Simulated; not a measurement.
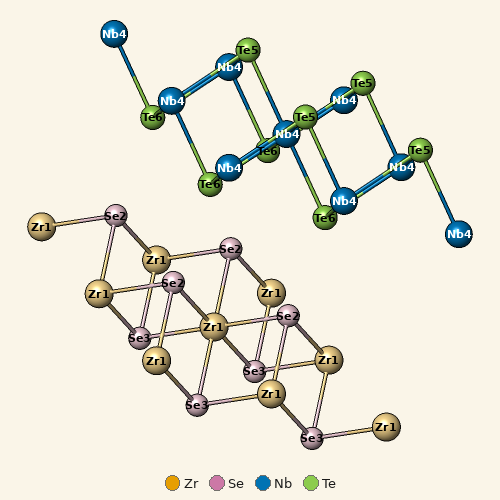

The system is a bilayer with NbTe₂ on ZrSe₂ (1T type), the upper one turned by 180 degrees about the normal (6 atoms in the cell); the picture shows the structure at the first grid point; the lower layer is drawn fainter. The upper layer of a bilayer is slid over the lower one; relaxed at each slide: the heights of all atoms; the origin of the map has Te6 above Se2. Places are given modulo a cell vector. The map is drawn in real space over the plane of the slide. Grid: 6 × 6 points; 9 points were computed and 21 follow by symmetry. At 6 points there is no value. Energies are in meV/Å², from the lowest grid point. All numbers below come from DFT PBE+D3(BJ), scalar-relativistic, plane waves, PAW. Settings: cutoff 420 eV, k-mesh 9×9×1, gaussian smearing 0.1 eV, no spin polarisation.

Its coordinates:

```
CELL_PARAMETERS angstrom
3.67443 0.00000 0.00000
-1.83721 3.18215 0.00000
0.00000 0.00000 24.44041
ATOMIC_POSITIONS crystal
Zr 0.00000 0.00000 0.25082
Se 0.33333 0.66666 0.31743
Se 0.66666 0.33333 0.18412
Nb 0.99999 0.99998 0.53872
Te 0.66666 0.33333 0.61419
Te 0.33333 0.66666 0.46379
```

Range: slide of the upper layer along the first cell vector from 0.000 to 0.833; slide of the upper layer along the second cell vector from 0.000 to 0.833.

> What landscape does the calculation give?

The lowest grid point is at (2/6, 4/6) of the cell vectors. The highest grid point, (0/6, 0/6) of the cell vectors, lies 11.0 meV/Å² above the lowest. Facing atoms of the upper layer at the lowest point: Te above Se of a deeper plane, the Nb behind them above Se; at the highest: Te above Se, the Nb behind them above Zr. The relaxed distance between the facing planes is 2.97 Å at the lowest and 3.58 Å at the highest point.

```
second ↓, first →   0/6  1/6  2/6  3/6  4/6  5/6
              5/6   9.8  7.0  2.3  2.3  7.0  9.8
              4/6   5.9  2.3  0.0  2.3  5.9  7.3
              3/6   2.7  2.3  2.3  2.7    –    –
              2/6   5.9  7.0  5.9    –  1.4    –
              1/6   9.8  9.8  7.3    –    –  7.3
              0/6  11.0  9.8  5.9  2.7  5.9  9.8
```

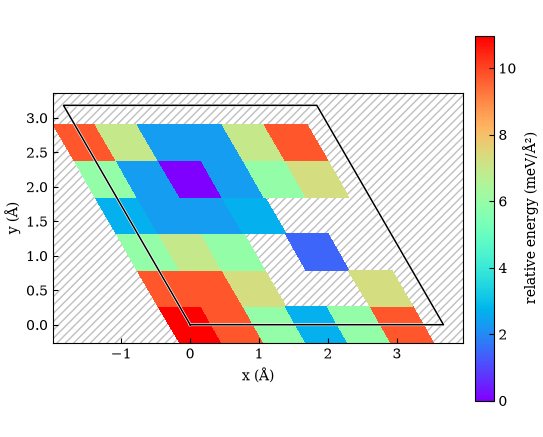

In the figure: one coloured cell a grid point, the outline of one cell of the plane, hatched blanks where no value was computed.

Each point was launched as `dft run input.yaml --threads 1 --pin off --max-ram 3072MiB --backend cpu --events-out ev --progress --plain --runs-dir out`. The whole map (9 points run) took 40 min on 1 thread of Arm Neoverse V2 (shared host).

PAW datasets: the set soft_1.
